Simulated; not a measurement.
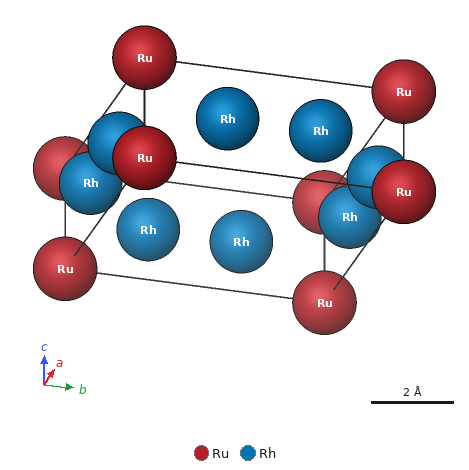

*The structure (spheres-only view of the cell of the calculation, seen at an oblique angle). An atom can appear more than once, as a periodic image.*

# Single-point calculation, with input and output: RuRh4

- system: RuRh4 (P4/mmm, 5 atoms in the cell)
- method: DFT, PBE, plane waves, PAW, no spin polarisation

The structure was made by a generator, so it may or may not be a known phase.

## Input
```yaml
crystal:
  lattice:
    - [6.6183115837, 0.0, 0.0]
    - [0.0, 6.6183115837, 0.0]
    - [0.0, 0.0, 2.7072438479]
  atoms:
    - { symbol: Ru, position: [0.0, 0.0, 0.0] }
    - { symbol: Rh, position: [0.320478125, 0.0, 0.5000195779] }
    - { symbol: Rh, position: [0.679521875, 0.0, 0.5000195779] }
    - { symbol: Rh, position: [0.0, 0.679521875, 0.4999804221] }
    - { symbol: Rh, position: [0.0, 0.320478125, 0.4999804221] }
basis:
  ecutwfc: 420
kpoints:
  mp_grid: { grid: [8, 8, 8] }
hamiltonian:
  xc: pbe
scf:
  occupations: { method: gaussian, width: 0.1 }
  n_extra_bands: 8
output:
  forces: true
  eigenvalues: true
  stress: true
```

Machine: 1 thread of Intel Xeon @ 2.50GHz (Skylake/Cascade Lake), 189 GiB of memory available, shared host.

Launch command:
```bash
dft run input.yaml --threads 1 --pin off --max-ram 2560MiB --backend cpu --events-out ev --progress --plain --runs-dir out
```

## Output
```
Warning: at least one further symmetry operation maps every atom of the structure, as the run holds it, onto an atom to within 3.92e-5 (fractional), and is not used: no operation is sought that the atoms, as the run holds them, miss by more than 2.00e-5, twice crystal.symmetry.tolerance (1.0e-5). The run uses 8 unitary operations. The run imposes no operation that its atoms and lattice do not hold. Figures that only the operations left out would make equal are not made equal, and some can differ by far more than the structure misses those operations by: interpolated phonon frequencies and what the tetrahedron methods give by atom among them (crystal.symmetry.tolerance lists what is known). If the more symmetric structure is meant (of a frozen-density pass: in the run whose state it reads), write the positions to more decimals or symmetrise them. If the atoms are displaced on purpose, the operation is rightly left out
scf.n_extra_bands = 8 over 42 filled bands (N_el = 84.0): the run solves 50 bands
Engine: dft, x86_64-unknown-linux-gnu
Pseudopotentials: kind: paw
Pseudopotential: Ru, paw, valence charge 16, recommended cutoff 420 eV (normal), Ru.paw
Pseudopotential: Rh, paw, valence charge 17, recommended cutoff 420 eV (normal), Rh.paw
Functional definition: PBE
  parameter kappa = 0.804
  parameter beta = 0.06672455060314922
  exchange = pbe_x(kappa = kappa, mu = beta*pi^2/3)
  correlation = pbe_c(beta = beta)
Crystal: 5 atoms, lattice volume = 118.583 Å³
Basis set: ecut = 420 eV, 2345 PW (Γ), exchange–correlation on 90×90×40 points (8 copies of the dense FFT grid, shifted against one another)
Bands: 50, of which v1, the nominal top of the filled ones, is band 42 counted from 1 (41 counted from 0)
Symmetry: 8 space group operations
Space group: P-4m2 (ITA 115), of the structure as read, at distance tolerance 4.9e-5 Å
k-points: 75 of 512 (time reversal used)
Non-local potential: Ru, projectors of the file, l = 0: 3, l = 1: 2, l = 2: 2, l = 3: 1
Non-local potential: Rh, projectors of the file, l = 0: 3, l = 1: 2, l = 2: 2, l = 3: 1
PAW form: soft (Blöchl's): semilocal exchange-correlation on the pseudo side does not see the compensation charge
PAW one-centre angular grid: Ru, 590 points (default); XC on 64 Gauss nodes
PAW one-centre angular grid: Rh, 590 points (default); XC on 64 Gauss nodes
Initial density: superposition of atomic densities (neutral atoms: chi_scale 0, normalization atom), corrected by the library's trained network
Initial wavefunctions: pseudopotential atomic-orbital guess
Functional: x = pbe(κ = 0.804, μ = 0.2195149727645171), c = pbe(β = 0.06672455060314922)
SCF iter   1: F=—  HF=-31484.299110 eV  |F-HF|=—  |Δ(HF+E_count)|=         —  Δρ=2.06e-2  dr2=4.54e-1  ethr=1.77e-3  ⟨swp⟩=6.3  Hψ=13422  notcnv=0
preconditioner: auto → LDOS  [metal: Δε(μ)=0.004 eV  Ē_g=4.455 eV  σ=0.100 eV  W_gap=0.02  n_scr=30 (ndim 8)  ℏωp=22.6 eV  f_vac=0.246  D(μ)=7.52/eV (n_scr^D=78)  β→1.0]
SCF iter   2: F=—  HF=-31484.292313 eV  |F-HF|=—  |Δ(HF+E_count)|=   6.80e-3  Δρ=1.04e-2  dr2=5.06e-2  ethr=5.41e-4  ⟨swp⟩=2.6  Hψ=5977  notcnv=0  defer=92
SCF iter   3: F=—  HF=-31484.282383 eV  |F-HF|=—  |Δ(HF+E_count)|=   9.93e-3  Δρ=2.79e-3  dr2=9.57e-3  ethr=6.03e-5  ⟨swp⟩=2.1  Hψ=5752  notcnv=0  defer=92
SCF iter   4: F=—  HF=-31484.281721 eV  |F-HF|=—  |Δ(HF+E_count)|=   6.63e-4  Δρ=6.82e-4  dr2=7.55e-4  ethr=1.14e-5  ⟨swp⟩=1.5  Hψ=3930  notcnv=0  defer=92
SCF iter   5: F=—  HF=-31484.281689 eV  |F-HF|=—  |Δ(HF+E_count)|=   3.18e-5  Δρ=1.55e-4  dr2=2.21e-5  ethr=8.99e-7  ⟨swp⟩=2.1  Hψ=5210  notcnv=0  defer=92
SCF iter   6: F=—  HF=-31484.281751 eV  |F-HF|=—  |Δ(HF+E_count)|=   6.23e-5  Δρ=3.40e-5  dr2=1.62e-6  ethr=2.63e-8  ⟨swp⟩=2.4  Hψ=6416  notcnv=0  defer=90
SCF iter   7: F=-31484.281753 eV  HF=-31484.281752 eV  |F-HF|=1.00e-7  |Δ(HF+E_count)|=   1.13e-6  Δρ=9.28e-6  dr2=4.18e-8  ethr=1.19e-10  ⟨swp⟩=8.4  Hψ=19073  notcnv=0
SCF 1 converged in 7 iterations: F = -31484.281753 eV  dr2 = 4.18e-8
  greatest PAW one-centre occupation: 1.000 electrons in one spin orbital (limit 2), on the Rh atom at site 2 (counted from 0), in its partial waves of l = 0
SCF converged after 7 iterations
Free energy (F): -31484.281753 eV
Harris-Foulkes:  -31484.281752 eV  (|F-HF|=1.00e-7)
Internal energy: -31484.244021 eV  (E = F + TS)
E sigma→0 (E₀):  -31484.262887 eV
Entropy (-TS):   -0.037732 eV (-7.546 meV/atom)
Fermi energy:    10.731422 eV
--- Per-component energies (eV) ---
  E_band       = -1345.488236
  E_kinetic    = 2803.692053
  E_local      = -16417.218927  (includes V_loc(G=0)·N_el)
  E_nonlocal   = 1773.356505
  E_hartree    = 6575.583985
  E_xc         = -1070.608751
  E_vxc        = -1342.921483  (∫ρ·V_xc dr)
  E_paw        = -17813.114034  (= ΣΔE_a)
  E_vpaw       = -1313.559845  (= ΣTr[D̂ρ^β])
  E_aug_tail   = 0.003373  (compensation charges beyond the density's cutoff)
  E_ewald      = -7335.938224
  E_smearing   = -0.037732  (= −TS)
  E_closure    = -0.000000  (closes the sum)
  Σ components = -31484.281753   (vs F -31484.281753, Δ=0.00e0)
--- Forces (eV/Å), atoms counted from 1 ---
  atom   1  Ru     0.00000000     0.00000000    -0.00000000
  atom   2  Rh     0.00018641     0.00000000    -0.00014152
  atom   3  Rh    -0.00018641     0.00000000    -0.00014152
  atom   4  Rh    -0.00000000    -0.00018641     0.00014152
  atom   5  Rh     0.00000000     0.00018641     0.00014152
  max |Σ_I F_I| component: 0.00e0 eV/Å
--- Stress (GPa, compression-positive) ---
       -0.009904      -0.000000      -0.000000
       -0.000000      -0.009904       0.000000
       -0.000000       0.000000      -0.002194
  P = ⅓ Tr σ = -0.0073 GPa (-0.073 kbar)
--- Band table (eV; the first three rows and the last of 75) ---
  k-point 0: bands = ["-67.5243", "-67.5136", "-67.4329", "-67.4329", "-62.3473", "-36.0690", "-36.0050", "-35.4721", "-35.4721", "-35.1991", "-35.1991", "-35.1663", "-35.1102", "-35.0982", "-35.0910", "-35.0327", "-35.0327", "-32.3218", "-32.3218", "-32.0638", "3.9096", "5.3653", "5.6465", "6.3715", "7.0307", "7.1604", "7.1604", "7.3780", "7.3780", "8.0035", "8.2933", "8.2933", "8.4643", "8.8921", "9.2429", "9.5369", "9.5369", "10.1899", "10.4707", "10.4997", "10.4997", "10.8348", "10.8679", "10.8679", "10.9222", "10.9785", "11.3102", "11.3691", "12.6950", "12.6950"]
  k-point 1: bands = ["-67.5190", "-67.5086", "-67.4279", "-67.4279", "-62.3396", "-36.0695", "-35.9989", "-35.4612", "-35.4612", "-35.1939", "-35.1939", "-35.1634", "-35.1611", "-35.1455", "-35.0935", "-35.0889", "-35.0889", "-32.3177", "-32.3177", "-32.1364", "4.3000", "5.8004", "5.9940", "6.4729", "7.0951", "7.0951", "7.2075", "7.6595", "7.6595", "8.0136", "8.1791", "8.2020", "8.2772", "8.2772", "8.8135", "9.5462", "9.5462", "9.8695", "9.8695", "10.0053", "10.6228", "10.7465", "10.8276", "10.8276", "11.0015", "11.3691", "11.4854", "12.3395", "13.3010", "13.3010"]
  k-point 2: bands = ["-67.5061", "-67.4963", "-67.4159", "-67.4159", "-62.3212", "-36.0715", "-35.9842", "-35.4347", "-35.4347", "-35.2905", "-35.2758", "-35.2225", "-35.2225", "-35.1814", "-35.1814", "-35.1484", "-35.0820", "-32.3087", "-32.3087", "-32.3080", "5.2077", "6.3165", "6.3296", "6.4782", "6.4782", "6.7067", "7.3382", "7.6529", "8.0371", "8.0705", "8.0705", "8.4836", "8.7126", "8.7126", "9.1717", "9.1717", "9.3097", "9.8222", "9.9363", "9.9363", "9.9762", "10.5467", "10.5467", "10.8567", "11.0569", "11.2037", "12.9931", "13.8910", "14.4867", "14.4867"]
  k-point 74: bands = ["-67.4834", "-67.4834", "-67.4035", "-67.3944", "-62.2949", "-35.9997", "-35.9997", "-35.4877", "-35.4877", "-35.4814", "-35.3908", "-35.3801", "-35.3504", "-35.1991", "-35.1351", "-35.0973", "-35.0973", "-32.5269", "-32.2992", "-32.2992", "4.9845", "4.9845", "6.4728", "6.4865", "6.4872", "6.4872", "6.5803", "7.4771", "8.5171", "8.5171", "8.5672", "8.8958", "8.9075", "8.9356", "8.9356", "9.5773", "10.1864", "10.1864", "10.3073", "10.6852", "11.1114", "11.1114", "11.8855", "12.1157", "12.4452", "13.5504", "13.5504", "14.9686", "15.9357", "16.1545"]
```

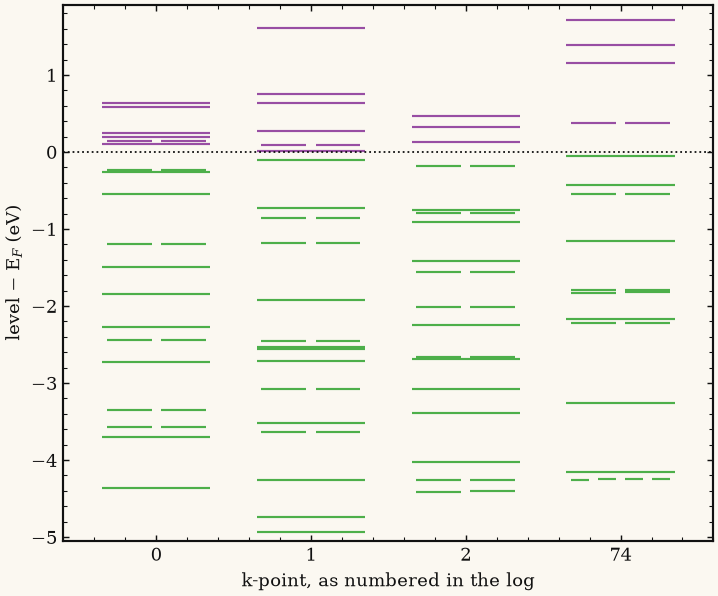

*Kohn–Sham levels near the Fermi level (dotted) at the few k-points that the log prints; levels within 0.02 eV of each other stand side by side.*

The system is metallic on the full mesh.

## Results in brief

```json
{"quantity": "outcome", "value": "converged"}
{"quantity": "space group (tolerance 0.01 Å)", "value": "P4/mmm (123)"}
{"quantity": "electrons treated", "value": "84"}
{"quantity": "free energy", "value": "−31484.2818 eV"}
{"quantity": "Fermi energy", "value": "10.731 eV"}
{"quantity": "gap on the k-point mesh", "value": "none (metallic)"}
{"quantity": "pressure", "value": "−0.01 GPa"}
{"quantity": "largest force (length of the vector)", "value": "under 0.001 eV/Å"}
{"quantity": "wall time", "value": "58 s"}
{"quantity": "peak memory", "value": "0.57 GiB"}
```

Settings chosen away from the usual ones: scf.n_extra_bands set to 8.
